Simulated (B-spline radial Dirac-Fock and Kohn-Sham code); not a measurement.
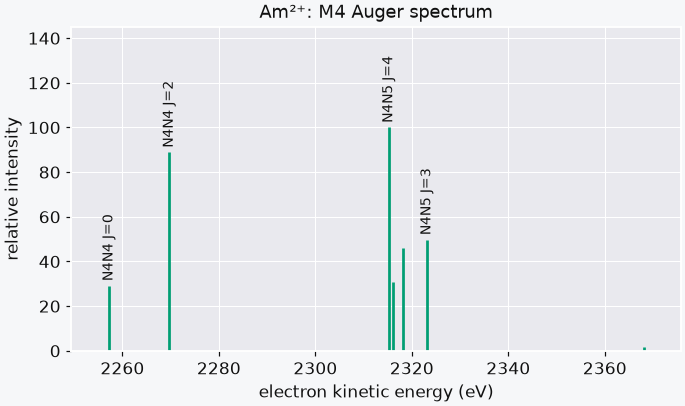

The Auger multiplet of an M4 hole with both final holes in N45, lines labelled by the leading pair of holes and J, as sticks. Kinetic energies count from the vacuum level; very weak lines are left out. Lines are named by their largest jj component, which in light atoms can differ from the customary names. The figure is for Am²⁺ in the configuration [Rn] 5f7. Computed with a radial B-spline solver: Dirac–Fock ΔSCF energies in intermediate coupling of the two holes, Coulomb rates, valence shells as spectators.

> Which line is strongest?

M4-N4N5 J=4 at 2.315 keV, 29 % of the multiplet.
